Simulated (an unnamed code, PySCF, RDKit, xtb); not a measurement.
# Solving CH5AlCl2Si, step by step, part 3 of 3

Given the formula CH5AlCl2Si and nothing else, which arrangement of the atoms is the most stable in the gas at 298.15 K, and what are its properties?

xtb, the unnamed code and PySCF; isolated molecules. The steps go on from the part before.

### Step 16. Frequencies after a tight-binding relaxation (GFN2-xTB)

The input, start.xyz:

```xyz
10
c226a
C     -0.226132     1.822787    -0.045079
Al    -0.431368    -0.020416    -0.581381
Cl     0.805062    -0.877141    -2.050230
Cl    -1.883561    -1.261459     0.296891
Si     0.987553     2.098481     1.374725
H      2.340633     1.599351     0.988895
H      0.538884     1.339445     2.579493
H      1.096065     3.542788     1.733631
H      0.120573     2.407650    -0.914867
H     -1.211936     2.214243     0.261064
```

The run is started by

```sh
$ xtb start.xyz --gfn 2 --ohess tight
```

The program printed (excerpt; [...] marks lines left out):

```text
[...]
         ::                     SUMMARY                     ::
         :::::::::::::::::::::::::::::::::::::::::::::::::::::
         :: total energy             -16.717044846807 Eh    ::
         :: gradient norm              0.000341040970 Eh/a0 ::
         :: HOMO-LUMO gap              4.039461457567 eV    ::
         ::.................................................::
         :: SCC energy               -16.820794306386 Eh    ::
         :: -> isotropic ES            0.048082321361 Eh    ::
         :: -> anisotropic ES          0.003998299528 Eh    ::
         :: -> anisotropic XC         -0.000860270499 Eh    ::
         :: -> dispersion             -0.007665347196 Eh    ::
         :: repulsion energy           0.103749459579 Eh    ::
         :: add. restraining           0.000000000000 Eh    ::
         :: total charge              -0.000000000000 e     ::
         :::::::::::::::::::::::::::::::::::::::::::::::::::::
[...]
          | TOTAL ENERGY              -16.717044846832 Eh   |
          | TOTAL ENTHALPY            -16.655087527712 Eh   |
          | TOTAL FREE ENERGY         -16.700785748706 Eh   |
          | GRADIENT NORM               0.000341073867 Eh/α |
[...]
```

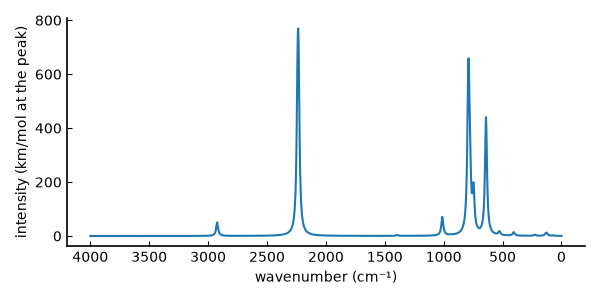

Harmonic infrared spectrum, unscaled, lines broadened by 10 cm⁻¹.

### Step 17. Electronic excitations (TD-CAM-B3LYP/def2-SVPD)

An in-house driver calls PySCF's response routines at TD-CAM-B3LYP/def2-SVPD; it has no typed input.

The program printed:

```text
coarse grid: 10688 points
cycle   1  E = -1492.9063623445  dE =  9.207e-02  |g| = 4.067e-01  |ddm| = 3.531e+00
cycle   2  E = -1492.9262164974  dE = -1.985e-02  |g| = 3.396e-01  |ddm| = 1.246e+00
cycle   3  E = -1492.9577769335  dE = -3.156e-02  |g| = 2.466e-02  |ddm| = 5.420e-01
cycle   4  E = -1492.9579799432  dE = -2.030e-04  |g| = 1.211e-02  |ddm| = 7.277e-02
cycle   5  E = -1492.9580228776  dE = -4.293e-05  |g| = 3.202e-03  |ddm| = 1.930e-02
cycle   6  E = -1492.9580257833  dE = -2.906e-06  |g| = 8.308e-04  |ddm| = 6.020e-03
final grid: 85376 points
cycle   7  E = -1493.1298428488  dE = -9.632e-06  |g| = 2.209e-03  |ddm| = 2.570e-02
cycle   8  E = -1493.1298432509  dE = -4.021e-07  |g| = 1.808e-03  |ddm| = 5.910e-03
cycle   9  E = -1493.1298440739  dE = -8.230e-07  |g| = 2.544e-04  |ddm| = 2.326e-03
cycle  10  E = -1493.1298440915  dE = -1.761e-08  |g| = 5.243e-05  |ddm| = 3.772e-04
cycle  11  E = -1493.1298440924  dE = -9.175e-10  |g| = 6.982e-06  |ddm| = 9.883e-05
converged SCF energy = -1493.1298440924

Static polarisability (au): isotropic 90.241, principal 76.974 91.009 102.738

Singlet excitations
state   eV       nm        f      main configurations
  1   6.5494    189.3   0.03462   H->L+1 0.65, H->L 0.28
  2   6.9505    178.4   0.00035   H-1->L+1 0.55, H-1->L 0.41
  3   6.9915    177.3   0.16713   H->L 0.61, H->L+1 0.29
  4   7.2283    171.5   0.01244   H-1->L 0.47, H-1->L+1 0.36
  5   7.4270    166.9   0.00366   H-2->L 0.75, H-2->L+1 0.12
  6   7.5525    164.2   0.07165   H-2->L+1 0.74, H-2->L 0.10
  7   7.6526    162.0   0.04127   H-3->L+1 0.81
  8   7.7446    160.1   0.03025   H-5->L 0.41, H-5->L+1 0.16, H-6->L+1 0.13

Triplet excitations (Tamm-Dancoff, eV): 6.1367 6.3998 6.8273
```

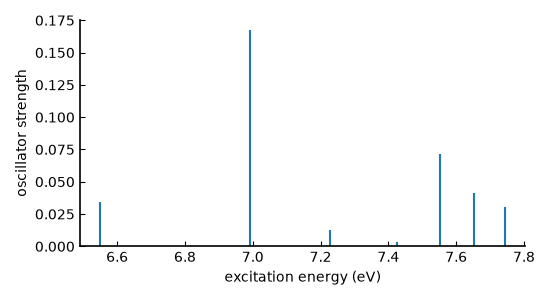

Vertical excitations as sticks.

The roots found:

```csv
excited state,energy (eV),strength
1,6.549,0.0346
2,6.950,0.0003
3,6.992,0.1671
4,7.228,0.0124
5,7.427,0.0037
6,7.553,0.0717
7,7.653,0.0413
8,7.745,0.0302
```

### Step 18. NMR shieldings (GIAO PBE0/pcSseg-1)

An in-house driver calls PySCF's response routines at GIAO PBE0/pcSseg-1; it has no typed input.

The program printed:

```text
coarse grid: 10688 points
cycle   1  E = -1492.8526322395  dE =  1.155e-01  |g| = 4.558e-01  |ddm| = 2.870e+00
cycle   2  E = -1492.8401948411  dE =  1.244e-02  |g| = 5.208e-01  |ddm| = 9.824e-01
cycle   3  E = -1492.9100702656  dE = -6.988e-02  |g| = 3.475e-02  |ddm| = 5.312e-01
cycle   4  E = -1492.9103080507  dE = -2.378e-04  |g| = 2.106e-02  |ddm| = 5.893e-02
cycle   5  E = -1492.9104157441  dE = -1.077e-04  |g| = 3.838e-03  |ddm| = 2.284e-02
cycle   6  E = -1492.9104190758  dE = -3.332e-06  |g| = 1.369e-03  |ddm| = 5.399e-03
final grid: 85376 points
cycle   7  E = -1492.9362748726  dE = -1.837e-05  |g| = 5.067e-03  |ddm| = 1.148e-02
cycle   8  E = -1492.9362727389  dE =  2.134e-06  |g| = 5.209e-03  |ddm| = 8.055e-03
cycle   9  E = -1492.9362793062  dE = -6.567e-06  |g| = 7.675e-04  |ddm| = 4.921e-03
cycle  10  E = -1492.9362794390  dE = -1.327e-07  |g| = 1.706e-04  |ddm| = 7.377e-04
cycle  11  E = -1492.9362794468  dE = -7.853e-09  |g| = 2.145e-05  |ddm| = 2.081e-04
cycle  12  E = -1492.9362794469  dE = -1.019e-10  |g| = 5.556e-06  |ddm| = 2.787e-05
converged SCF energy = -1492.9362794469

GIAO shielding tensors (ppm)
atom      isotropic    diamagn.    paramagn.     s11        s22        s33       span
  0 C      195.279     257.211     -61.932    181.140    195.868    208.829     27.689
  1 Al     369.549     796.790    -427.241    325.833    339.338    443.477    117.645
  2 Cl     890.365    1149.443    -259.078    756.701    884.171   1030.223    273.522
  3 Cl     890.299    1149.500    -259.201    756.632    883.985   1030.279    273.647
  4 Si     424.246     878.343    -454.097    397.268    406.900    468.572     71.305
  5 H       27.255      28.334      -1.078     23.481     26.272     32.014      8.533
  6 H       27.257      28.373      -1.116     23.488     26.259     32.024      8.537
  7 H       27.099      27.107      -0.008     23.438     24.682     33.176      9.738
  8 H       31.538      29.889       1.649     26.420     28.985     39.210     12.790
  9 H       31.538      30.050       1.488     26.408     28.991     39.214     12.806
```

Isotropic shieldings, averaged over atoms that the bond graph makes equivalent (absolute, not shifts):

```csv
atoms,shielding (ppm)
C1,195.3
Al2,369.5
"Cl3, Cl4",890.3
Si5,424.2
"H6, H7, H8",27.20
"H9, H10",31.54
```

### Step 19. The cation at the same geometry (PBE0/def2-TZVPD)

The input, input.yaml:

```yaml
basis:
  gaussian:
    orbitals: def2-TZVPD
crystal:
  periodic: [false, false, false]
  atoms:
    - symbol: C
      position_ang: [-0.226132, 1.822787, -0.045079]
    - symbol: Al
      position_ang: [-0.431368, -0.020416, -0.581381]
    - symbol: Cl
      position_ang: [0.805062, -0.877141, -2.050230]
    - symbol: Cl
      position_ang: [-1.883561, -1.261459, 0.296891]
    - symbol: Si
      position_ang: [0.987553, 2.098481, 1.374725]
    - symbol: H
      position_ang: [2.340633, 1.599351, 0.988895]
    - symbol: H
      position_ang: [0.538884, 1.339445, 2.579493]
    - symbol: H
      position_ang: [1.096065, 3.542788, 1.733631]
    - symbol: H
      position_ang: [0.120573, 2.407650, -0.914867]
    - symbol: H
      position_ang: [-1.211936, 2.214243, 0.261064]
total_charge: 1
magnetization:
  spin_polarized: true
  initial_magnetization: 1
hamiltonian:
  xc: {name: PBE0}
```

The run is started by

```sh
$ dft run input.yaml --threads 2 --pin off --max-ram 4350MiB --events-out events.jsonl --progress --plain --runs-dir runs
```

The program printed (excerpt; [...] marks lines left out):

```text
Warning: RAYON_NUM_THREADS=2 ignored (pool sized by the plan → 2); use --threads N
[... 2 set-up lines as earlier in the session ...]
[...]
1635 factors; their error is unknown
[...]
mean field -40617.76090072 eV, -1492.6751813944 hartree, gradient 1.1e-5 eV, S^2 0.759261; 8 other end points of the search recorded, 0 dependent functions left out
reference -40617.76095100 eV, -1492.6751832420 hartree; 36, 35 occupied and 224, 225 virtual orbitals, 1635 factors
Total energy: -40617.76095100 eV, -1492.6751832420 hartree
```

Wall time 44 s (2 threads of Arm Neoverse V2, shared host); peak memory 1.3 GiB.

Difference from the parent: 10.53 eV.

### Step 20. The anion at the same geometry (PBE0/def2-TZVPD)

Changes to input.yaml since step 19:

```diff
@@ -1,4 +1 @@
-basis:
-  gaussian:
-    orbitals: def2-TZVPD
 crystal:
@@ -26,7 +23,7 @@
       position_ang: [-1.211936, 2.214243, 0.261064]
-total_charge: 1
-magnetization:
-  spin_polarized: true
-  initial_magnetization: 1
-hamiltonian:
-  xc: {name: PBE0}
+basis:
+  gaussian: {orbitals: def2-TZVPD}
+total_charge: -1
+magnetization: {spin_polarized: true, initial_magnetization: 1}
+hamiltonian: {xc: pbe0}
+scf: {lower_state_search: off}
```

The run is started by

```sh
$ dft run input.yaml --threads 2 --pin off --max-ram 4350MiB --events-out events.jsonl --progress --plain --runs-dir runs
```

The program printed (excerpt; [...] marks lines left out):

```text
Warning: RAYON_NUM_THREADS=2 ignored (pool sized by the plan → 2); use --threads N
[... 2 set-up lines as earlier in the session ...]
[...]
1635 factors; their error is unknown
[...]
mean field -40628.16868301 eV, -1493.0576603388 hartree, gradient 1.2e-6 eV, S^2 0.751923; 0 other end points of the search recorded, 0 dependent functions left out
reference -40628.16873073 eV, -1493.0576620923 hartree; 37, 36 occupied and 223, 224 virtual orbitals, 1635 factors
Total energy: -40628.16873073 eV, -1493.0576620923 hartree
Checks for a lower state left out: stability, starts, cluster_reference, orbital_swaps, neighbouring_geometries, increment
```

Wall time 18 s (2 threads of Arm Neoverse V2, shared host); peak memory 1.2 GiB.

Parent less the species with the added electron: -0.12 eV. The extra electron isn't bound at this geometry, so the number measures the basis, not the molecule.

### Step 21. The triplet at the same geometry (PBE0/def2-TZVPD)

The input, input.yaml:

```yaml
crystal:
  periodic: [false, false, false]
  atoms:
    - {symbol: C, position_ang: [-0.226132, 1.822787, -0.045079]}
    - {symbol: Al, position_ang: [-0.431368, -0.020416, -0.581381]}
    - {symbol: Cl, position_ang: [0.805062, -0.877141, -2.050230]}
    - {symbol: Cl, position_ang: [-1.883561, -1.261459, 0.296891]}
    - {symbol: Si, position_ang: [0.987553, 2.098481, 1.374725]}
    - {symbol: H, position_ang: [2.340633, 1.599351, 0.988895]}
    - {symbol: H, position_ang: [0.538884, 1.339445, 2.579493]}
    - {symbol: H, position_ang: [1.096065, 3.542788, 1.733631]}
    - {symbol: H, position_ang: [0.120573, 2.407650, -0.914867]}
    - {symbol: H, position_ang: [-1.211936, 2.214243, 0.261064]}
basis:
  gaussian:
    orbitals: def2-TZVPD
magnetization:
  spin_polarized: true
  initial_magnetization: 2
hamiltonian:
  xc: {name: PBE0}
```

The run is started by

```sh
$ dft run input.yaml --threads 2 --pin off --max-ram 4350MiB --events-out events.jsonl --progress --plain --runs-dir runs
```

The program printed (excerpt; [...] marks lines left out):

```text
Warning: RAYON_NUM_THREADS=2 ignored (pool sized by the plan → 2); use --threads N
[... 2 set-up lines as earlier in the session ...]
[...]
1635 factors; their error is unknown
[...]
mean field -40622.43896987 eV, -1492.8470972646 hartree, gradient 2.7e-5 eV, S^2 2.007099; 9 other end points of the search recorded, 0 dependent functions left out
reference -40622.43903510 eV, -1492.8470996618 hartree; 37, 35 occupied and 223, 225 virtual orbitals, 1635 factors
Total energy: -40622.43903510 eV, -1492.8470996618 hartree
```

Run time: 57 s. Hardware: 2 threads of Arm Neoverse V2, shared host; peak memory 1.3 GiB.

It lies 5.85 eV above the singlet.

### Step 22. Results

This closing draws on all 3 parts.

```
                                                        quantity                                                                                value
                                          lowest structure found                                               [SiH3][CH2][Al]([Cl])[Cl], singlet, Cs
                                                   next finalist                             C[SiH2][Al]([Cl])[Cl], singlet, 3.6 kcal/mol higher in G
                       share at equilibrium, among the finalists                                                                               99.8 %
                                                          funnel  73 starts, 57 minima at GFN2-xTB, 17 screening runs, 3 rescued, 5 relaxed, 2 ranked
harmonic wavenumbers, lowest and highest (B3LYP-D3(BJ)/def2-SVP)                                                                     15 and 3106 cm⁻¹
                             rotational constants, same geometry                                                        0.06506, 0.0379, 0.02587 cm⁻¹
                                 dipole moment (PBE0/def2-TZVPD)                                                                               2.05 D
                                   HOMO energy (PBE0/def2-TZVPD)                                                                             -8.75 eV
                                   LUMO energy (PBE0/def2-TZVPD)                                                                             -1.17 eV
                                 HOMO–LUMO gap (PBE0/def2-TZVPD)                                                                              7.58 eV
                      lowest excitation (TD-CAM-B3LYP/def2-SVPD)                                                                  6.55 eV (f = 0.035)
                    strongest of the states computed, same level                                                                  6.99 eV (f = 0.167)
             lowest triplet excitation, same level, Tamm-Dancoff                                                                              6.14 eV
                                      vertical ionisation energy                                                                             10.53 eV
                                      vertical electron affinity                                   -0.12 eV (unbound: the value depends on the basis)
                                   vertical triplet less singlet                                                                             +5.85 eV
```

In words: The search ends on `[SiH3][CH2][Al]([Cl])[Cl]`. The margin of 3.6 kcal/mol over the next finalist is beyond the usual error of the last level; it says nothing of structures that weren't ranked. HF/STO-3G, r2SCAN-D4/def2-SVP, B3LYP-D3(BJ)/def2-SVP, HF/def2-SVP and MP2/def2-SVP already put its bonding pattern lowest among the structures in one piece; GFN2-xTB favours the singlet [CH3][SiH][AlH]([Cl])[Cl] ‡ (c385b, not a finalist). 9 minima inside the window were never screened. Lowest found is not proven lowest: the search is finite, and each finalist counts with one conformer. Patterns outside the rules of the enumeration were met only by chance.

‡ marks the bonded skeleton alone, with all bonds drawn single: no Lewis structure was assigned that passes a check against the bond lengths.
